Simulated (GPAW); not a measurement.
# Eigenchannels: Ga chain with a Sn atom on top of one atom

The transmission of a Ga chain with a Sn atom on top of one atom is taken apart here into eigenchannels, independent ways through the junction (PBE in GPAW, DZP basis). They are numbered by size at each energy, so that one number can stand for different waves at different energies. The atoms stand where they were built, without relaxation. Spin–orbit coupling is left out. Both spins are treated alike.

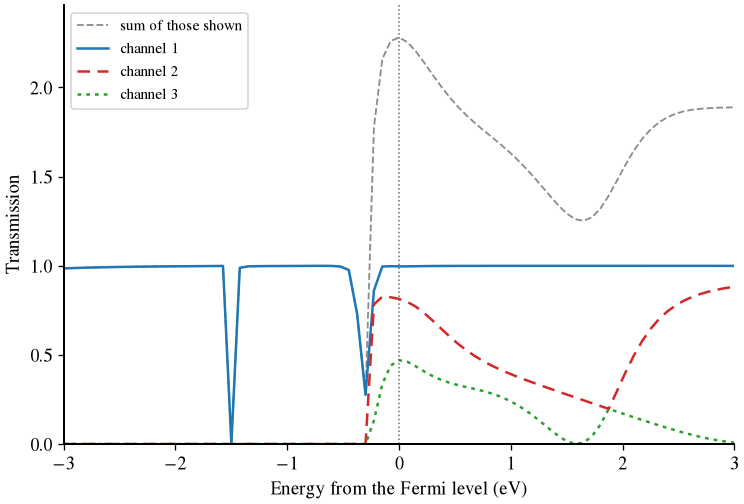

At the Fermi level channel 1, channel 2 and channel 3 pass 1.00, 0.81 and 0.47 of an electron wave for each spin. In this window channel 2 passes more than a tenth only from −0.23 eV on. The leads are straight, evenly spaced chains, which a free chain of such atoms needn't be.

Values given without a source come from calculations.

The run (GPAW, transmission, PBE, LCAO, Ga11Sn, 12 atoms, k-mesh 1×1×3, basis dzp, transverse mesh 1×1) took 46 s on 1 thread of Arm Neoverse V1, shared host.
